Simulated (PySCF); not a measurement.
C₄H₁₁Cl₃InN (In(NMe2Et)Cl3)

```xyz
20

In    0.2856    0.0552   -2.1289
N     0.3994   -0.1409    0.1495
C     1.3759   -1.2088    0.4093
C     0.8888    1.1435    0.6656
C    -0.9101   -0.5362    0.7212
C    -2.0203    0.4800    0.5652
H     1.5372   -1.3273    1.4945
H     2.3272   -0.9661   -0.0833
H     0.9955   -2.1528   -0.0053
H     0.2150    1.9540    0.3593
H     0.9650    1.1197    1.7667
H     1.8814    1.3407    0.2372
H    -1.1904   -1.4734    0.2166
H    -0.7498   -0.7694    1.7910
H    -2.9594    0.0296    0.9165
H    -2.1652    0.7827   -0.4823
H    -1.8480    1.3897    1.1582
Cl    2.6003    0.2107   -2.5700
Cl   -0.9079    2.0418   -2.5280
Cl   -0.8577   -1.9585   -2.5539
```

Geometry: PBE0-D3(BJ)/def2-SVP; core potentials replace the inner electrons of In.

Method: wB97X-D/def2-SVPD, SCF density, gas phase, scalar-relativistic core potentials on the heavy atoms (PySCF).

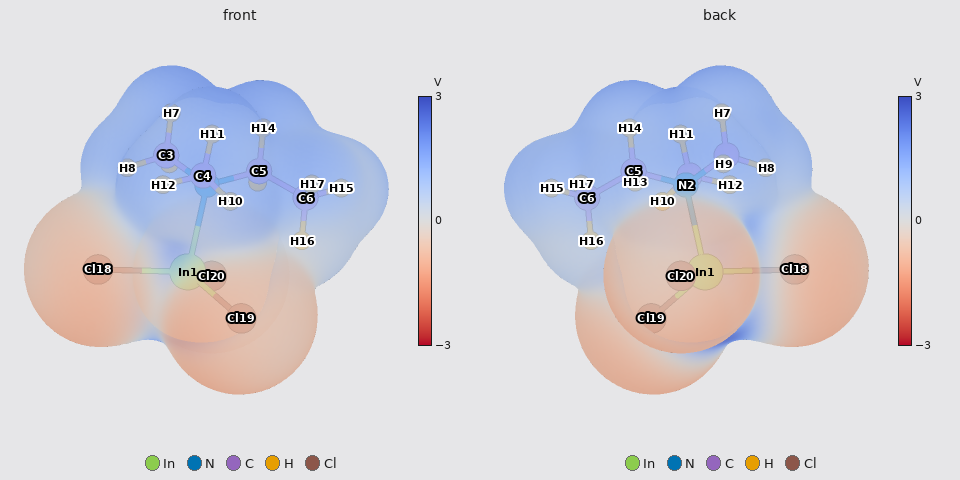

Figure 1. The molecular electrostatic potential painted on the density surface at 0.002 e/bohr³, seen from the front and from behind; red is negative and blue positive.

Describe the electrostatic potential map.

Answer. The most negative region (about −1.0 V) lies over Cl18, Cl19 and Cl20, the most positive (about +2.1 V) over In1.

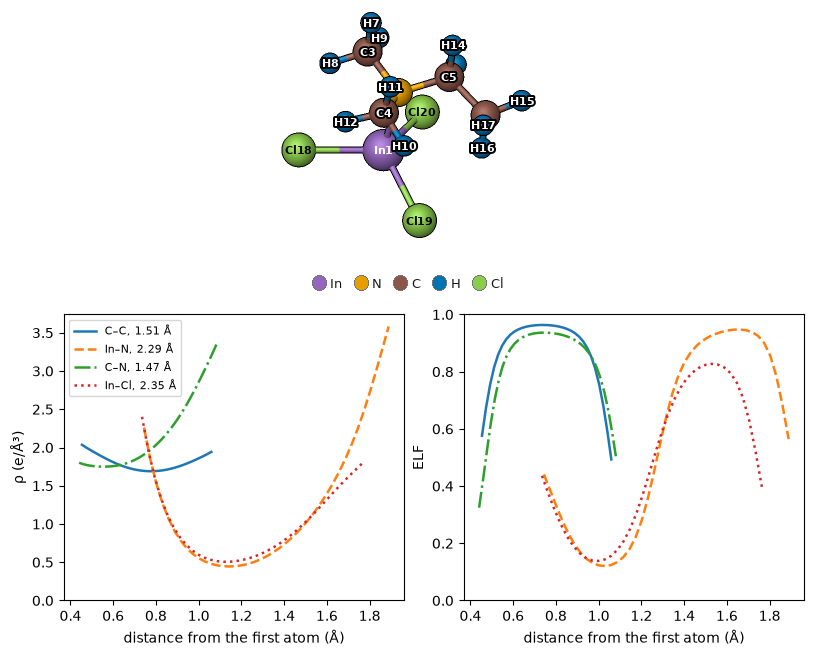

Figure 2. Electron density and ELF along straight lines between neighbouring atoms. The curves leave out the atomic cores. The structure is drawn too.

Compare the contacts.

Answer. C–C (1.51 Å): ρ is about 1.7 e/Å³ halfway; the ELF peaks at about 0.95 between the atoms, as expected for localised, covalent bonding.
In–N (2.29 Å): ρ at the midpoint is about 0.44 e/Å³; the ELF peaks at about 0.95 in the valence shell of N, 0.6 Å from its nucleus, and drops to about 0.10 between the two atoms.
C–N (1.47 Å): ρ at the midpoint is about 1.9 e/Å³; the ELF peaks at about 0.95 between the atoms, as expected for localised, covalent bonding.
In–Cl (2.35 Å): the density is about 0.52 e/Å³ at the midpoint; the ELF peaks at about 0.85 in the valence shell of Cl, 0.8 Å from its nucleus, and drops to about 0.15 between the two atoms.

The TDDFT wB97X-D/def2-SVPD run behind this (20 atoms in its input) took 6.4 min on one thread of Intel Xeon at 2.5 GHz, with a peak memory of 1.7 GiB. The host was shared with other jobs.
